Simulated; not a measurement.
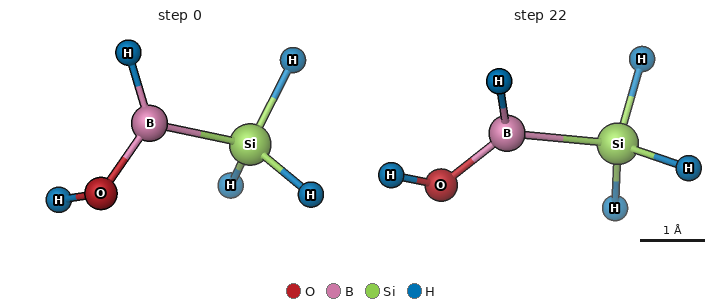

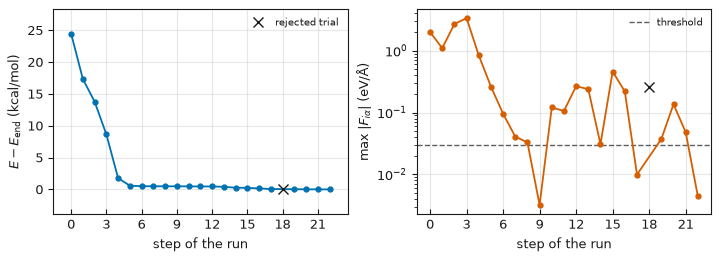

First and last geometry of a relaxation of BSiH5O (coarse preliminary run), with the history of the run. The picture is a ball-and-stick view, seen at a tilt.

The start comes from a force field.

Level of theory: RKS PBE-D4/def2-SVP.

Input
```yaml
crystal:
  periodic: [false, false, false]
  atoms:
    - {symbol: O, position_ang: [-1.578000, 0.803600, -0.591100]}
    - {symbol: B, position_ang: [-0.178000, 0.745800, -0.492300]}
    - {symbol: Si, position_ang: [0.588100, -0.591800, 0.648400]}
    - {symbol: H, position_ang: [-1.786900, 0.261700, -1.360800]}
    - {symbol: H, position_ang: [0.519800, 1.483200, -1.114200]}
    - {symbol: H, position_ang: [0.166700, -0.364700, 2.043200]}
    - {symbol: H, position_ang: [2.112800, -0.481400, 0.607100]}
    - {symbol: H, position_ang: [0.247600, -1.913600, 0.203900]}
basis:
  gaussian: {orbitals: def2-SVP}
hamiltonian: {xc: pbe, dispersion: d4}
relax: {f_tol: 0.03, max_steps: 200}
```

Command:
```bash
dft run in.yaml --threads 2 --pin off --events-out ev --progress --plain --max-ram 4352MiB
```

What do the curves and the structures tell?

Answer. It converged. O1 moves most after the best rigid fit: 0.85 Å. Largest moves by element: O 0.85 Å, H 0.77 Å, B 0.17 Å, Si 0.14 Å. Near-neighbour distances that change, for instance: B2–Si3 1.918 → 2.034 Å, Si3–H8 1.436 → 1.507 Å, O1–B2 1.405 → 1.359 Å, B2–H5 1.191 → 1.227 Å. Bond angles that change, for instance: B2–O1–H4 104.4° → 112.6°, H6–Si3–H8 111.5° → 108.1°, B2–Si3–H8 111.3° → 113.8°. Among other motions, groups turn about O1–B2 by about 85°, B2–Si3 by about 60°. The energy falls by 24.5 kcal/mol in 21 accepted moves (22 points after the start). Largest force component: 2 eV/Å at the start, 0.0044 eV/Å at the end. The line search rejected the trial step at point 18 of the run, counted from 0. The forces were under the threshold at step 9 (counted from 0), but the run went on from there. The run took 22 s on 2 threads of Arm Neoverse V1, with other jobs on the host.
